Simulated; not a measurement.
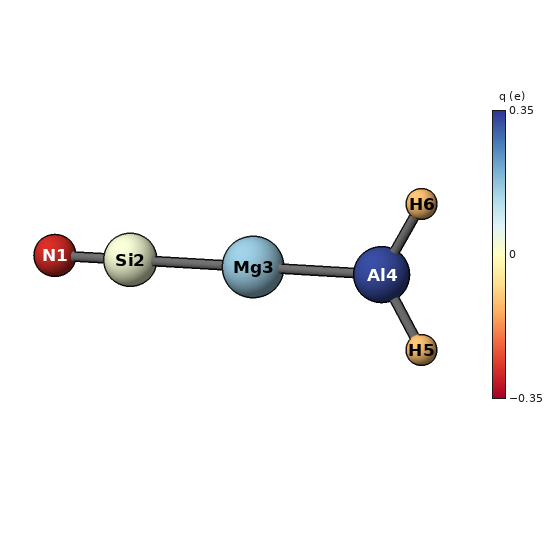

Atoms are coloured by their Mulliken charges. The computed structure is the end point of a PBE-D4/def2-SVP optimisation. No frequency run is at hand to confirm it as a minimum. Level of theory: RKS PBE-D4/def2-SVP.

Question: Which atom carries the highest charge (most positive or least negative)?

Answer: Al4 (0.32 e).

Question: And the lowest?

Answer: N1 (−0.28 e).

Give the Mulliken charges atom by atom.

```json
{"atom": "N1", "value (e)": "−0.28"}
{"atom": "Si2", "value (e)": "0.03"}
{"atom": "Mg3", "value (e)": "0.16"}
{"atom": "Al4", "value (e)": "0.32"}
{"atom": "H5", "value (e)": "−0.11"}
{"atom": "H6", "value (e)": "−0.11"}
```

Mulliken values depend strongly on the basis set and can even reverse the polarity of a bond.

Time and hardware: the run behind this (6 atoms in its input) took 17 s of wall time on 2 threads of AMD EPYC 7R43. The host was shared, and the program was a development build.
